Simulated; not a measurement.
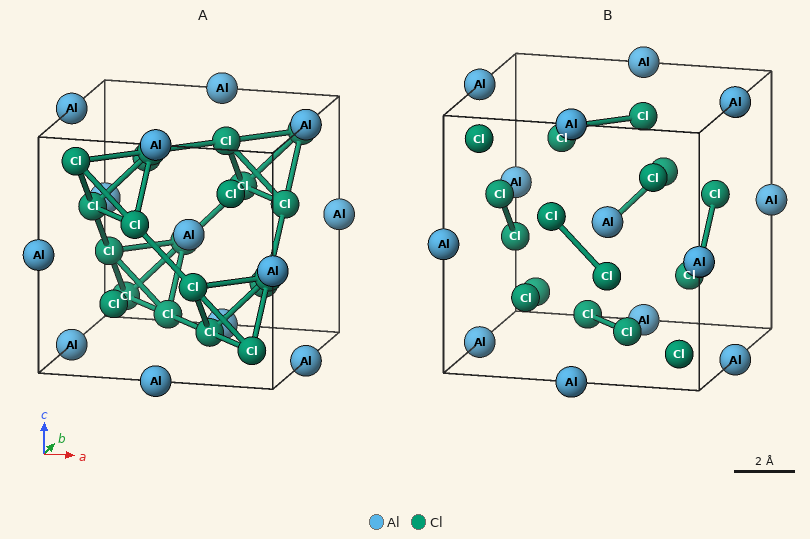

Two geometries of a crystal of AlCl5 (a generated structure, set up in F-43m) (coarse preliminary run), drawn at one scale. One is the start of a relaxation, the other its converged end. A ball-and-stick model of the conventional cell (4 times the calculation's cell), seen slightly off an axis. Lengths and directions refer to the drawn axes.

Computed with an electronic-structure code, DFT PBE, scalar-relativistic, plane waves, PAW. (plane-wave cutoff 420 eV; k-point mesh 4 × 4 × 4; occupations gaussian; smearing width 0.1 eV; no spin polarisation; cell and atoms relaxed; force threshold 0.04 eV/Å; at most 70 steps)

Q: Which one is relaxed?

A: Structure A is the relaxed one. The largest moves relative to the cell, 0.23 Å, are those of Cl atoms. Al stays in place. Cell: a = b = c 8.971 → 8.224 Å (−8.3 %). Volume −23.0 %. Some distances before and after: Cl–Cl 3.590 → 2.921 Å, Cl–Cl 2.753 → 2.895 Å. The space group stays F-43m (No. 216). The energy falls by 153 meV per atom in 3 accepted moves (4 points after the start). The largest force component goes from 0.58 to 0.021 eV/Å. The pressure goes from −1.45 to 0.02 GPa. The SCF was repeated once at an unchanged geometry on a basis and grid sized afresh for the cell, which shifted the energy by less than 0.05 meV per atom at most. The run took 16 s on 1 thread of Intel(R) Xeon(R) Platinum 8259CL CPU @ 2.50GHz (Skylake/Cascade Lake), on a shared host, peak memory 0.43 GiB.
